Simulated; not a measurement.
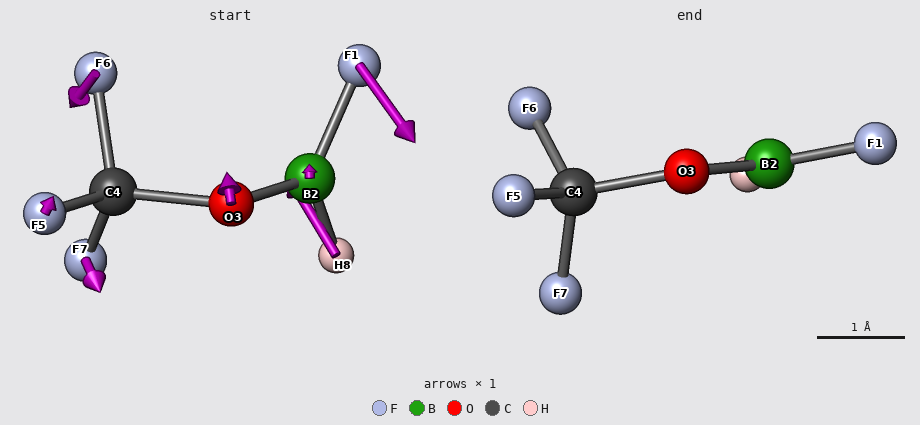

The structure of CHBF$_{4}$O (coarse preliminary run) before (left) and after (right) a relaxation, at one scale. The purple arrows give the displacements, at their true length.

The picture is a ball-and-stick view, seen at a tilt.

The start comes from a force field.

The calculation used RKS PBE-D4/def2-SVP. Settings: force threshold 0.03 eV/Å; at most 200 steps.

Describe what moved and what it gained.

After 13 accepted moves (14 points after the start) the energy has fallen by 30.2 kcal/mol. Largest force component: 3.6 eV/Å at the start, 0.019 eV/Å at the end. The line search rejected the trial step at point 13 of the run, counted from 0. The forces were under the threshold at step 11 (counted from 0), but the run went on from there. F1 moves most after the best rigid fit: 1.27 Å. Largest moves by element: F 1.27 Å, H 1.18 Å, O 0.42 Å, B 0.17 Å, C 0.02 Å. Some distances before and after: F1–B2 1.444 → 1.322 Å, B2–O3 1.489 → 1.378 Å, O3–C4 1.462 → 1.368 Å, C4–F6 1.423 → 1.347 Å. Bond angles that change, for instance: B2–O3–C4 107.4° → 121.5°, F1–B2–O3 121.9° → 115.6°, O3–C4–F6 107.4° → 111.3°. Among other motions, groups turn about B2–O3 by about 85°.

A run of the calculation behind this (8 atoms in its input) took 11 s of wall time on 4 threads of Intel Xeon Platinum 8488C. The command was `dft run in.yaml --threads 4 --pin off --events-out ev --progress --plain --max-ram 10444MiB`. The host was shared, so the time is rough. The program was a development build.
